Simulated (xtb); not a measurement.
**triplet [CH2ClGeO2]− at 3 levels**

Wanted: a comparison of 3 runs (GFN2-xTB, GFN0-xTB, GFN1-xTB) of triplet [CH2ClGeO2]−. 

Program for the calculation: xtb 6.7.1.

## (1) The structure to begin with

The species is [CH2ClGeO2]− (7 atoms), meant as a triplet with charge -1. SMILES of the parent species: `O=[C]([O-])[GeH2][Cl]`. The shape comes from GFN2-xTB, which is rough for such elements, and wasn't checked as a minimum. This is one conformer, not always the lowest. That shape belongs to the parent species and isn't relaxed for this state.

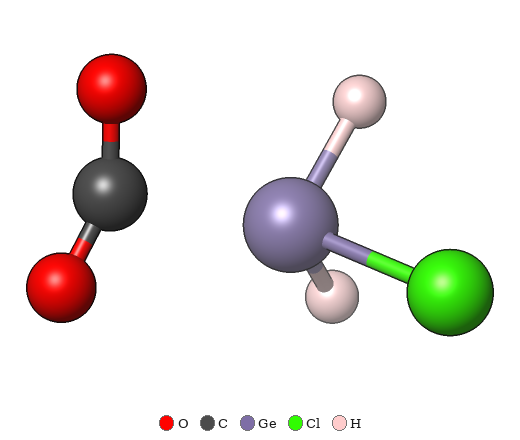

The structure, seen from a chosen angle (oxygen red, carbon dark grey, germanium purple, chlorine green, hydrogen pink).

## (2) Energy and gradient at GFN2-xTB (run 1)

File mol.xyz:

```xyz
7
start
O      0.43903000    -2.15258000    -0.50049000
C     -0.09968000    -1.65649000     0.42442000
O     -0.69234000    -1.79278000     1.43526000
Ge     0.17565000     0.71510000    -0.00283000
Cl    -1.62775000     1.69595000    -0.92882000
H      0.63165000     2.08986000     0.82018000
H      1.17345000     1.10093000    -1.24773000
```

The run is started by

```bash
$ xtb --grad -c -1 -u 2 --json --gfn 2 -- mol.xyz > out.txt
```

The log of the run:

```text
* xtb version 6.7.1
[...]
          :  # basis functions                  34          :
[...]
          :  # electrons                        30          :
[...]
          :  Hamiltonian                  GFN2-xTB          :
[...]
          :  net charge                         -1          :
          :  unpaired electrons                  2          :
[...]
   *** convergence criteria satisfied after 20 iterations ***
[...]
         ::                     SUMMARY                     ::
         :::::::::::::::::::::::::::::::::::::::::::::::::::::
         :: total energy             -17.933650707016 Eh    ::
         :: gradient norm              0.125344583640 Eh/a0 ::
         :: HOMO-LUMO gap              0.203302934378 eV    ::
         ::.................................................::
         :: SCC energy               -18.030467342315 Eh    ::
         :: -> isotropic ES            0.136110948090 Eh    ::
         :: -> anisotropic ES         -0.006559302793 Eh    ::
         :: -> anisotropic XC         -0.006200324571 Eh    ::
         :: -> dispersion             -0.005563942936 Eh    ::
         :: repulsion energy           0.096816635299 Eh    ::
         :: add. restraining           0.000000000000 Eh    ::
         :: total charge              -1.000000000000 e     ::
         :::::::::::::::::::::::::::::::::::::::::::::::::::::
[...]
        16        0.9808           -0.0336124              -0.9146 (HOMO)
        17        0.0192           -0.0261411              -0.7113 (LUMO)
[...]
     #   Z          covCN         q      C6AA      α(0)
     1   8 O        0.857    -0.470    23.132     6.448
     2   6 C        2.206     0.310    23.606     7.863
     3   8 O        0.856    -0.459    22.897     6.416
     4  32 Ge       3.012     0.255   211.484    28.209
     5  17 Cl       0.802    -0.364   110.820    16.104
     6   1 H        0.845    -0.158     8.161     4.478
     7   1 H        0.868    -0.115     6.147     3.883
[...]
     #   Z sym  total        # sym  WBO       # sym  WBO       # sym  WBO
 ---------------------------------------------------------------------------
     1   8 O    2.064 --     2 C    1.681     3 O    0.264     4 Ge   0.102
     2   6 C    3.701 --     3 O    1.688     1 O    1.681     4 Ge   0.302
     3   8 O    2.098 --     2 C    1.688     1 O    0.264     4 Ge   0.128
     4  32 Ge   3.040 --     5 Cl   0.951     7 H    0.800     6 H    0.757
                             2 C    0.302     3 O    0.128     1 O    0.102
     5  17 Cl   1.098 --     4 Ge   0.951
     6   1 H    0.924 --     4 Ge   0.757
     7   1 H    0.965 --     4 Ge   0.800
 ---------------------------------------------------------------------------
[...]
molecular dipole:
                 x           y           z       tot (Debye)
 q only:        0.914       0.812       0.113
   full:        1.403       0.170       0.129       3.607
molecular quadrupole (traceless):
[...]
          | TOTAL ENERGY              -17.933650707016 Eh   |
          | GRADIENT NORM               0.125344583640 Eh/α |
          | HOMO-LUMO GAP               0.203302934378 eV   |
           -------------------------------------------------
[...]
```

Standard error:

```text
normal termination of xtb
```

Run time: 0.038 s. Hardware: 1 thread of Intel Xeon Platinum 8488C (Sapphire Rapids), shared host.

## (3) Energy and forces at GFN0-xTB (run 2)

File struc.xyz:

```xyz
7

O      0.439030    -2.152580    -0.500490
C     -0.099680    -1.656490     0.424420
O     -0.692340    -1.792780     1.435260
Ge     0.175650     0.715100    -0.002830
Cl    -1.627750     1.695950    -0.928820
H      0.631650     2.089860     0.820180
H      1.173450     1.100930    -1.247730
```

The run is started by

```bash
$ xtb struc.xyz --gfn 0 --json --chrg -1 --uhf 2 --grad > out.txt
```

The log of the run:

```text
* xtb version 6.7.1
[...]
          :  # basis functions                  36          :
[...]
          :  # electrons                        30          :
[...]
 Zeroth order Hamiltonian       ...        0 min,  0.000 sec ( 13.075%)
[...]
         ::                     SUMMARY                     ::
         :::::::::::::::::::::::::::::::::::::::::::::::::::::
         :: total energy             -17.481944552399 Eh    ::
         :: gradient norm              0.119525720793 Eh/a0 ::
         :: HOMO-LUMO gap              0.285131486894 eV    ::
         ::.................................................::
         :: H0 energy                -16.187721455045 Eh    ::
         :: repulsion energy           0.088237770552 Eh    ::
         :: electrostat energy        -1.355232080143 Eh    ::
         :: -> Gsolv                   0.000000000000 Eh    ::
         ::    -> Gsasa                0.000000000000 Eh    ::
         ::    -> Gshift               0.000000000000 Eh    ::
         :: dispersion energy         -0.002152193246 Eh    ::
         :: short-range corr.         -0.025076594518 Eh    ::
         :: add. restraining           0.000000000000 Eh    ::
         :: total charge              -1.000000000000 e     ::
         :::::::::::::::::::::::::::::::::::::::::::::::::::::
[...]
        16        0.9960           -0.2332566              -6.3472 (HOMO)
        17        0.0040           -0.2227782              -6.0621 (LUMO)
[...]
     #   Z          covCN         q      C6AA      α(0)
     1   8 O        0.857    -0.730    29.434     7.280
     2   6 C        2.206     0.629    18.959     7.036
     3   8 O        0.856    -0.727    29.367     7.271
     4  32 Ge       3.012     0.562   216.260    28.336
     5  17 Cl       0.802    -0.441   111.376    16.131
     6   1 H        0.845    -0.156     8.079     4.455
     7   1 H        0.868    -0.137     7.086     4.169
[...]
     #   Z sym  total        # sym  WBO       # sym  WBO       # sym  WBO
 ---------------------------------------------------------------------------
     1   8 O    2.146 --     2 C    1.634     3 O    0.325     4 Ge   0.141
     2   6 C    3.796 --     3 O    1.651     1 O    1.634     4 Ge   0.448
     3   8 O    2.162 --     2 C    1.651     1 O    0.325     4 Ge   0.145
     4  32 Ge   3.563 --     5 Cl   1.111     7 H    0.875     6 H    0.844
                             2 C    0.448     3 O    0.145     1 O    0.141
     5  17 Cl   1.301 --     4 Ge   1.111
     6   1 H    0.953 --     4 Ge   0.844
     7   1 H    0.972 --     4 Ge   0.875
 ---------------------------------------------------------------------------
[...]
          | TOTAL ENERGY              -17.481944552399 Eh   |
          | GRADIENT NORM               0.119525720793 Eh/α |
          | HOMO-LUMO GAP               0.285131486894 eV   |
           -------------------------------------------------
[...]
```

Standard error:

```text
normal termination of xtb
```

It took 0.026 s on 1 thread of Intel Xeon Platinum 8488C (Sapphire Rapids), shared host.

## (4) Energy and gradient at GFN1-xTB (run 3)

File struc.tmol:

```
$coord
      0.829646460494     -4.067786661347     -0.945789028114  o
     -0.188367900103     -3.130312428181      0.802037561814  c
     -1.308332985123     -3.387863201707      2.712248317630  o
      0.331930393791      1.351343151720     -0.005347924933  ge
     -3.076001699360      3.204881021059     -1.755215419075  cl
      1.193645506620      3.949263038810      1.549915572896  h
      2.217499120942      2.080456182384     -2.357867977479  h
$end
```

The run is started by

```bash
$ xtb struc.tmol --json -c -1 -u 2 --gfn 1 --grad | tee run.log
```

The log of the run:

```text
* xtb version 6.7.1
[...]
          :  # basis functions                  36          :
[...]
          :  # electrons                        30          :
[...]
          :  Hamiltonian                  GFN1-xTB          :
[...]
          :  net charge                         -1          :
          :  unpaired electrons                  2          :
[...]
   *** convergence criteria satisfied after 12 iterations ***
[...]
         ::                     SUMMARY                     ::
         :::::::::::::::::::::::::::::::::::::::::::::::::::::
         :: total energy             -18.680632444077 Eh    ::
         :: gradient norm              0.123684824000 Eh/a0 ::
         :: HOMO-LUMO gap              0.255851007748 eV    ::
         ::.................................................::
         :: SCC energy               -18.783883188493 Eh    ::
         :: -> electrostatic           0.177729986649 Eh    ::
         :: repulsion energy           0.105626644697 Eh    ::
         :: dispersion energy         -0.002375900282 Eh    ::
         :: halogen bond corr.         0.000000000000 Eh    ::
         :: add. restraining           0.000000000000 Eh    ::
         :: total charge              -1.000000000000 e     ::
         :::::::::::::::::::::::::::::::::::::::::::::::::::::
[...]
        16        0.9930           -0.0492420              -1.3399 (HOMO)
        17        0.0070           -0.0398397              -1.0841 (LUMO)
[...]
     #   Z sym  total        # sym  WBO       # sym  WBO       # sym  WBO
 ---------------------------------------------------------------------------
     1   8 o    2.024 --     2 c    1.662     3 o    0.220     4 ge   0.129
     2   6 c    3.674 --     3 o    1.668     1 o    1.662     4 ge   0.312
     3   8 o    2.042 --     2 c    1.668     1 o    0.220     4 ge   0.141
     4  32 ge   3.503 --     5 cl   1.063     7 h    0.938     6 h    0.920
                             2 c    0.312     3 o    0.141     1 o    0.129
     5  17 cl   1.131 --     4 ge   1.063
     6   1 h    0.979 --     4 ge   0.920
     7   1 h    1.000 --     4 ge   0.938
 ---------------------------------------------------------------------------
[...]
          | TOTAL ENERGY              -18.680632444077 Eh   |
          | GRADIENT NORM               0.123684824000 Eh/α |
          | HOMO-LUMO GAP               0.255851007748 eV   |
           -------------------------------------------------
[...]
```

Standard error:

```text
normal termination of xtb
```

Run time: 0.03 s. Hardware: 1 thread of Intel Xeon Platinum 8488C (Sapphire Rapids), shared host.

## (5) Overview of the runs

```csv
run,level,energy (Eh),HOMO energy (eV),LUMO energy (eV),dispersion energy (kJ/mol),wall time
1,GFN2-xTB,-17.933651,-0.91,-0.71,-14.61,0.038 s
2,GFN0-xTB,-17.481945,-6.35,-6.06,-5.65,0.026 s
3,GFN1-xTB,-18.680632,-1.34,-1.08,-6.24,0.03 s
```

## (6) What came out

| quantity | value |
| --- | --- |
| run 3: total energy | -18.68063 Eh |
| run 3: HOMO energy (partly filled) | -1.34 eV |
| run 3: LUMO energy | -1.08 eV |
| run 3: dispersion energy | -6.24 kJ/mol |
| run 3: largest force on an atom | 3.855 eV/Å |

Force-field and semi-empirical energies have zeros of their own, so their totals don't compare. All runs together took 0.094 s, the longest 0.038 s.
